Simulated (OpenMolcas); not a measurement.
C$_{6}$H$_{5}$NiO: excited-state calculation (part 1 of 4)

- system: C$_{6}$H$_{5}$NiO (NiCp(CO)), multiplicity 2
- method: MC-PDFT (ftBLYP)/ANO-RCC-VDZ, DKH2 (OpenMolcas 26.06)

The geometry comes from this level: GFN2-xTB.

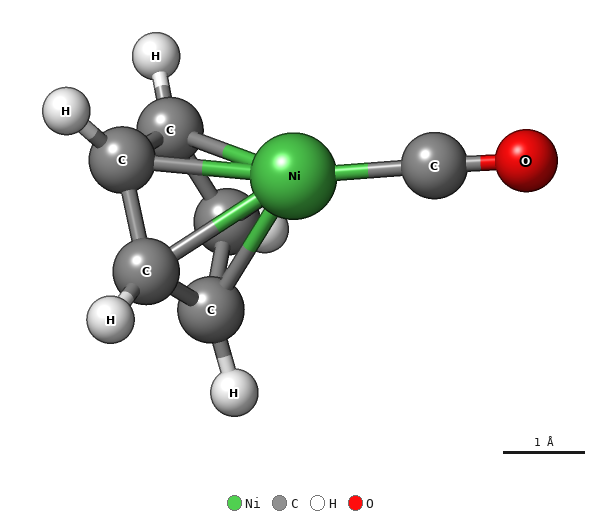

Figure 1. The input geometry (ball-and-stick view, seen at a tilt). Sticks mark near contacts. Bond lengths as drawn: C–C 1.40 to 1.44 Å, C–H 1.08 Å, C–Ni 1.76 to 2.18 Å and C–O 1.14 Å.

**The input**
```
&GATEWAY
Coord
struct.xyz
Basis
ANO-RCC-VDZ
Group
NoSym
RICD
&SEWARD
&RASSCF
FileOrb
$CurrDir/step2.RasOrb
Spin
2
Nactel
9 0 0
Inactive
34
Ras2
5
CIRoot
5 5 1
OrbListing
Nothing
OrbAppear
Compact
&MCPDFT
KSDFT
FT:BLYP
```

**File struct.xyz**
```
13

Ni     0.290030     0.156610    -1.077310
C      1.036230     0.687420     0.852930
C      1.017940    -0.741840     0.758360
C     -0.314140    -1.143070     0.571020
C     -1.134320     0.044500     0.554640
C     -0.293910     1.165140     0.760810
H      1.900390     1.281120     1.114240
H      1.858480    -1.391180     0.947790
H     -0.688280    -2.153920     0.589260
H     -2.212890     0.052340     0.557360
H     -0.620780     2.174780     0.950870
C     -0.236550    -0.003570    -2.751330
O     -0.602210    -0.128320    -3.828630
```

Hardware: 1 thread of Arm Neoverse V2, 24 GiB of memory available, shared host.

Launch command:
```bash
export MOLCAS_MEM=1860
pymolcas step6.input > step6.log
```

**Log**
```
--- Start Module: gateway ---

                                              &GATEWAY

                       available to each process: 1.9 GB of memory, 1 thread

++    Symmetry information:
      ---------------------

                    Character Table for C1

                             E
                    a        1  x, y, xy, Rz, z, xz, Ry, yz, Rx, I
--

++    Basis set information:
      ----------------------

      Basis set label: NI.ANO-RCC...5S4P2D.

      Electronic valence basis set:
      ------------------
      Associated Effective Charge  28.000000 au
      Associated Actual Charge     28.000000 au
      Nuclear Model: Point charge

      Shell  nPrim  nBasis  Cartesian Spherical Contaminant
         s      21       5        X
         p      15       4        X
         d      10       2                 X

      Basis set label: C.ANO-RCC...3S2P.

      Electronic valence basis set:
      ------------------
      Associated Effective Charge   6.000000 au
      Associated Actual Charge      6.000000 au
      Nuclear Model: Point charge

      Shell  nPrim  nBasis  Cartesian Spherical Contaminant
         s      14       3        X
         p       9       2        X

      Basis set label: H.ANO-RCC...2S.

      Electronic valence basis set:
      ------------------
      Associated Effective Charge   1.000000 au
      Associated Actual Charge      1.000000 au
      Nuclear Model: Point charge

      Shell  nPrim  nBasis  Cartesian Spherical Contaminant
         s       8       2        X

      Basis set label: C.ANO-RCC...3S2P.

      Electronic valence basis set:
      ------------------
      Associated Effective Charge   6.000000 au
      Associated Actual Charge      6.000000 au
      Nuclear Model: Point charge

      Shell  nPrim  nBasis  Cartesian Spherical Contaminant
         s      14       3        X
         p       9       2        X

      Basis set label: O.ANO-RCC...3S2P.

      Electronic valence basis set:
      ------------------
      Associated Effective Charge   8.000000 au
      Associated Actual Charge      8.000000 au
      Nuclear Model: Point charge

      Shell  nPrim  nBasis  Cartesian Spherical Contaminant
         s      14       3        X
         p       9       2        X
--

++    Molecular structure info:
      -------------------------

                    ************************************************
                    **** Cartesian Coordinates / bohr, angstrom ****
                    ************************************************

     Center  Label                x              y              z                     x              y              z
        1      NI1              0.548077       0.295950      -2.035821              0.290030       0.156610      -1.077310
        2      C2               1.958191       1.299036       1.611804              1.036230       0.687420       0.852930
        3      C3               1.923628      -1.401874       1.433093              1.017940      -0.741840       0.758360
        4      C4              -0.593639      -2.160089       1.079071             -0.314140      -1.143070       0.571020
        5      C5              -2.143554       0.084093       1.048118             -1.134320       0.044500       0.554640
        6      C6              -0.555409       2.201795       1.437723             -0.293910       1.165140       0.760810
        7      H7               3.591217       2.420966       2.105608              1.900390       1.281120       1.114240
        8      H8               3.512018      -2.628949       1.791064              1.858480      -1.391180       0.947790
        9      H9              -1.300661      -4.070319       1.113540             -0.688280      -2.153920       0.589260
       10      H10             -4.181756       0.098908       1.053258             -2.212890       0.052340       0.557360
       11      H11             -1.173104       4.109739       1.796884             -0.620780       2.174780       0.950870
       12      C12             -0.447015      -0.006746      -5.199260             -0.236550      -0.003570      -2.751330
       13      O13             -1.138012      -0.242490      -7.235062             -0.602210      -0.128320      -3.828630

                    ***************************************
                    *    InterNuclear Distances / bohr    *
                    ***************************************

               1 NI1           2 C2            3 C3            4 C4            5 C5            6 C6
    1 NI1      0.000000
    2 C2       4.037297        0.000000
    3 C3       4.099769        2.707037        0.000000
    4 C4       4.127735        4.331418        2.652706        0.000000
    5 C5       4.098834        4.314874        4.347214        2.727554        0.000000
    6 C6       4.112838        2.676465        4.374024        4.376772        2.675567        0.000000
    7 H7       5.561279        2.041897        4.224599        6.289106        6.282265        4.205783
    8 H8       5.655531        4.227952        2.038833        4.193230        6.316491        6.324944
    9 H9       5.692153        6.300662        4.197469        2.037166        4.239562        6.324548
   10 H10      5.652659        6.281021        6.298598        4.240085        2.038262        4.209553
   11 H11      5.674247        4.211807        6.332454        6.337332        4.208117        2.037349
   12 C12      3.330042        7.340346        7.180142        6.638963        6.474274        6.995638
   13 O13      5.492260        9.498938        9.265782        8.549757        8.350380        9.029460

               7 H7            8 H8            9 H9           10 H10          11 H11          12 C12
    7 H7       0.000000
    8 H8       5.060321        0.000000
    9 H9       8.188495        5.069365        0.000000
   10 H10      8.180373        8.196324        5.068215        0.000000
   11 H11      5.064190        8.207333        8.209541        5.068701        0.000000
   12 C12      8.692652        8.450711        7.555976        7.283779        8.149766        0.000000
   13 O13     10.803135       10.430192        9.185744        8.836129       10.025925        2.162763

              13 O13
   13 O13      0.000000

                    *******************************************
                    *    InterNuclear Distances / angstrom    *
                    *******************************************

               1 NI1           2 C2            3 C3            4 C4            5 C5            6 C6
    1 NI1      0.000000
    2 C2       2.136446        0.000000
    3 C3       2.169504        1.432502        0.000000
    4 C4       2.184303        2.292088        1.403752        0.000000
    5 C5       2.169010        2.283333        2.300447        1.443359        0.000000
    6 C6       2.176420        1.416324        2.314634        2.316088        1.415849        0.000000
    7 H7       2.942902        1.080525        2.235562        3.328052        3.324432        2.225605
    8 H8       2.992778        2.237336        1.078904        2.218962        3.342543        3.347016
    9 H9       3.012158        3.334167        2.221205        1.078022        2.243480        3.346807
   10 H10      2.991258        3.323773        3.333074        2.243756        1.078602        2.227600
   11 H11      3.002682        2.228792        3.350990        3.353572        2.226840        1.078119
   12 C12      1.762182        3.884344        3.799567        3.513188        3.426038        3.701932
   13 O13      2.906379        5.026621        4.903241        4.524337        4.418831        4.778185

               7 H7            8 H8            9 H9           10 H10          11 H11          12 C12
    7 H7       0.000000
    8 H8       2.677807        0.000000
    9 H9       4.333165        2.682593        0.000000
   10 H10      4.328867        4.337308        2.681984        0.000000
   11 H11      2.679854        4.343134        4.344302        2.682241        0.000000
   12 C12      4.599954        4.471924        3.998451        3.854410        4.312670        0.000000
   13 O13      5.716773        5.519420        4.860886        4.675878        5.305491        1.144485

              13 O13
   13 O13      0.000000

                    **************************************
                    *    Valence Bond Angles / degree    *
                    **************************************
                          Atom centers                 Phi
                      3 C3       2 C2       6 C6       108.68
                      3 C3       2 C2       7 H7       125.06
                      6 C6       2 C2       7 H7       125.56
                      2 C2       3 C3       4 C4       107.82
                      2 C2       3 C3       8 H8       125.38
                      4 C4       3 C3       8 H8       126.21
                      3 C3       4 C4       5 C5       107.79
                      3 C3       4 C4       9 H9       126.52
                      5 C5       4 C4       9 H9       125.06
                      4 C4       5 C5       6 C6       108.20
                      4 C4       5 C5      10 H10      125.04
                      6 C6       5 C5      10 H10      125.98
                      2 C2       6 C6       5 C5       107.45
                      2 C2       6 C6      11 H11      126.10
                      5 C5       6 C6      11 H11      125.94

           ***************************************************************
           *              Valence Dihedral Angles / degree               *
           ***************************************************************
                    Atom centers                       Phi1     Phi2     Theta
           6 C6       2 C2       3 C3       8 H8        108.68   125.38  -170.00
           7 H7       2 C2       3 C3       8 H8        125.06   125.38     0.78
           3 C3       2 C2       6 C6       5 C5        108.68   107.45    -2.34
           3 C3       2 C2       6 C6      11 H11       108.68   126.10   169.84
           7 H7       2 C2       6 C6      11 H11       125.56   126.10    -0.88
           4 C4       3 C3       2 C2       6 C6        107.82   108.68     1.62
           4 C4       3 C3       2 C2       7 H7        107.82   125.06   172.39
           2 C2       3 C3       4 C4       5 C5        107.82   107.79    -0.26
           2 C2       3 C3       4 C4       9 H9        107.82   126.52  -171.52
           8 H8       3 C3       4 C4       9 H9        126.21   126.52    -0.00
           5 C5       4 C4       3 C3       8 H8        107.79   126.21   171.26
           3 C3       4 C4       5 C5       6 C6        107.79   108.20    -1.19
           3 C3       4 C4       5 C5      10 H10       107.79   125.04  -171.52
           9 H9       4 C4       5 C5      10 H10       125.06   125.04    -0.10
           6 C6       5 C5       4 C4       9 H9        108.20   125.06   170.24
           4 C4       5 C5       6 C6      11 H11       108.20   125.94  -170.02
          10 H10      5 C5       6 C6      11 H11       125.98   125.94     0.20
           5 C5       6 C6       2 C2       7 H7        107.45   125.56  -173.06
           2 C2       6 C6       5 C5       4 C4        107.45   108.20     2.17
           2 C2       6 C6       5 C5      10 H10       107.45   125.98   172.39
--

            Nuclear Potential Energy            552.56218146 au

--- Stop Module: gateway /rc=_RC_ALL_IS_WELL_ ---
--- Module gateway spent 1 second ---

--- Start Module: seward ---

                                              &SEWARD

                       available to each process: 1.9 GB of memory, 1 thread

               SEWARD will generate:
                  Multipole Moment integrals up to order  2
                  Kinetic Energy integrals
                  Nuclear Attraction integrals (point charge)
                  One-Electron Hamiltonian integrals
                  Velocity integrals
                  Relativistic Douglas-Kroll-Hess integrals:
                    - Parametrization         : EXP
                    - DKH order of Hamiltonian: 2
                    - DKH order of Properties : 0
                         - multipole moment operators
                         - electric potential operators
                         - contact operators
                  Orbital angular momentum around (  0.1040   0.0887  -1.3832 )
                  Velocity quadrupole around (  0.1040   0.0887  -1.3832 )
                  Atomic mean-field integrals
                  RI decomposed two-electron repulsion integrals stored Cholesky style
                   - acCD auxiliary basis
                   - CD Threshold:   1.00E-04

                   Integrals are discarded if absolute value <: 1.00E-14
                   Integral cutoff threshold is set to       <: 1.00E-16

            Nuclear Potential Energy            552.56218146 au

      Basis set specifications :
      Symmetry species         a
      Basis functions          100

--- Stop Module: seward /rc=_RC_ALL_IS_WELL_ ---
--- Module seward spent 2 seconds ---

--- Start Module: rasscf ---

                                              &RASSCF

                       available to each process: 1.9 GB of memory, 1 thread

      Header of the ONEINT file:
      --------------------------

      OrdInt status: non-squared

      Cartesian coordinates in angstrom:
      -----------------------------------------------------
      No.  Label        X            Y            Z
      -----------------------------------------------------
       1   NI1        0.29003000   0.15661000  -1.07731000
       2   C2         1.03623000   0.68742000   0.85293000
       3   C3         1.01794000  -0.74184000   0.75836000
       4   C4        -0.31414000  -1.14307000   0.57102000
       5   C5        -1.13432000   0.04450000   0.55464000
       6   C6        -0.29391000   1.16514000   0.76081000
       7   H7         1.90039000   1.28112000   1.11424000
       8   H8         1.85848000  -1.39118000   0.94779000
       9   H9        -0.68828000  -2.15392000   0.58926000
      10   H10       -2.21289000   0.05234000   0.55736000
      11   H11       -0.62078000   2.17478000   0.95087000
      12   C12       -0.23655000  -0.00357000  -2.75133000
      13   O13       -0.60221000  -0.12832000  -3.82863000
      -----------------------------------------------------
      Nuclear repulsion energy =  552.56218146

++    Wave function specifications:
      -----------------------------

      Number of closed shell electrons          68
      Number of electrons in active shells       9
      Max number of holes in RAS1 space          0
      Max nr of electrons in RAS3 space          0
      Number of inactive orbitals               34
      Number of active orbitals                  5
      Number of secondary orbitals              61
      Spin quantum number                      0.5
      State symmetry                             1
--

++    Orbital specifications:
      -----------------------

      Symmetry species                           1
                                                 a
      Frozen orbitals                            0
      Inactive orbitals                         34
      Active orbitals                            5
      RAS1 orbitals                              0
      RAS2 orbitals                              5
      RAS3 orbitals                              0
      Secondary orbitals                        61
      Deleted orbitals                           0
      Number of basis functions                100
--

++    CI expansion specifications:
      ----------------------------

      Number of CSFs                             5
      Number of determinants                     5
      Number of root(s) required                 5
      Root chosen for geometry opt.              5
      CI roots used                              1     2     3     4     5
      weights                                0.200 0.200 0.200 0.200 0.200
      highest root included in the CI            5
      max. size of the explicit Hamiltonian      5
--

++    Optimization specifications:
      ----------------------------

      RASSCF algorithm: LK RI/DF
      Maximum number of macro iterations       200
      Maximum number of SX iterations          100
      Threshold for RASSCF energy            1.000E-08
      Threshold for max MO rotation          1.000E-01
      Threshold for max BLB element          1.000E-04
      Level shift parameter                  5.000E-01
      Make Quasi-Newton update
--

      The MO-coefficients are taken from the file:
      step2.RasOrb
      Title: RASSCF average (pseudo-natural) orbitals

      Total molecular charge    0.00

      ************************************************************************************************************************
      *                                            Wave function control section                                             *
      ************************************************************************************************************************

                                         RASSCF iterations: Energy and convergence statistics
                                         ----------------------------------------------------

          iter iter root      energy       change     param      element    value   shift minimum  type update hh:mm:ss
 Nr of preliminary CI iterations:   1
      Total energies have been shifted. Add                -1000.00 au
        1   1    3    0  -824.02892648    0.00E+00   5.19E-06   33  41 1  9.95E-06   0.58   0.00    SX    NO    0:00:00
        2   1    3    0  -824.02892648   -5.81E-10   4.04E-06   33  41 1  7.69E-06   0.58   0.00    SX    NO    0:00:00
        3   1    3    0  -824.02892648   -2.80E-10   3.18E-06   33  41 1  6.04E-06   0.58   0.00    SX    NO    0:00:00
        4   1    3    0  -824.02892648   -1.85E-10   2.49E-06   33  41 1  4.70E-06   0.58   0.00    SX    NO    0:00:00
      Convergence after  4 iterations
        5   1    3    0  -824.02892648   -1.07E-10   2.49E-06   33  41 1  3.74E-06   0.58   0.00    SX    NO    0:00:00
```

Timing: the OpenMolcas run behind this (13 atoms in its input) needed 21 s of wall time on one thread of Arm Neoverse V2. The machine was shared with other jobs, which can slow a run.
